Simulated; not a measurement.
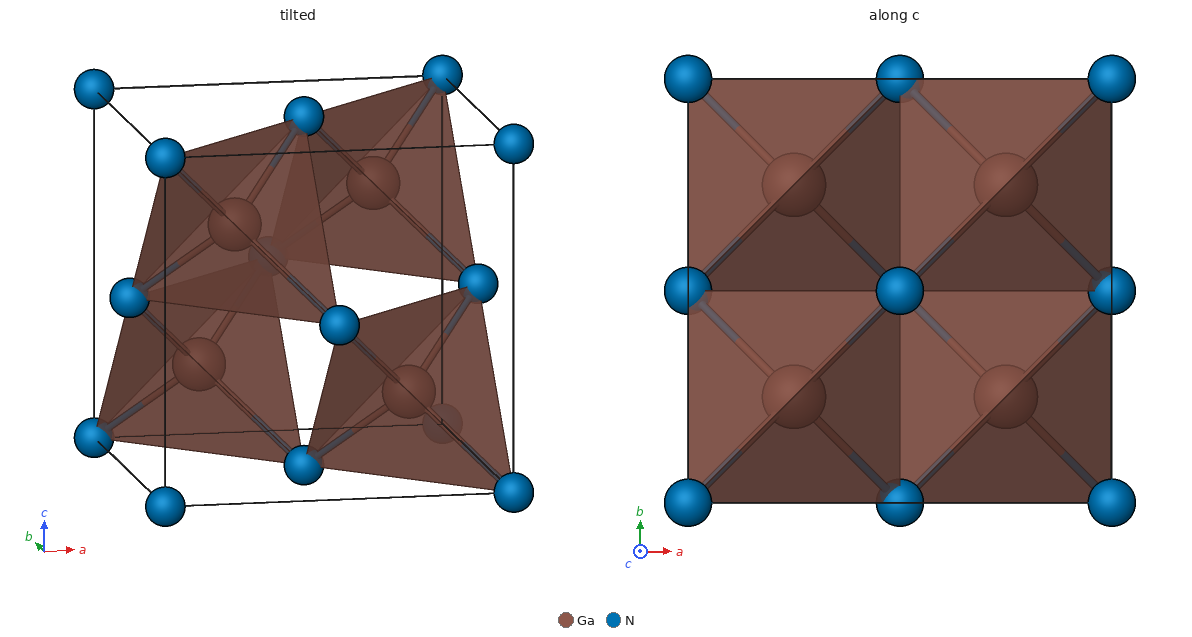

We look at a polyhedral model of the crystal slightly off an axis and along the c axis. The wireframe shows the conventional unit cell.

GaN, space group F-43m (No. 216), a = 4.55 Å, b = 4.55 Å, c = 4.55 Å, α = 90.00°, β = 90.00°, γ = 90.00°.

Computational set-up: unnamed code, DFT PBE, scalar-relativistic, plane waves, PAW, a basis cut at 420 eV, k-points about 0.24 Å⁻¹ apart, Gaussian smearing of 0.02 eV, no spin polarisation.

Metal or not?

Answer. A semiconductor at this level, with a gap of 1.54 eV on the k-mesh (the true edges may lie between mesh points, so the gap can be somewhat smaller).

Origin of the cell: a structure type filled with these elements by a generator (whether the compound takes this form wasn't checked). Earlier steps of the study may have refined or changed the cell and positions. It was run through an electronic-structure code as a DFT input.

Run time: the run behind this (2 atoms in its input) took 17 s on one thread of Arm Neoverse V2, with a peak memory of 0.58 GiB. The host was shared, and the program was a development build.
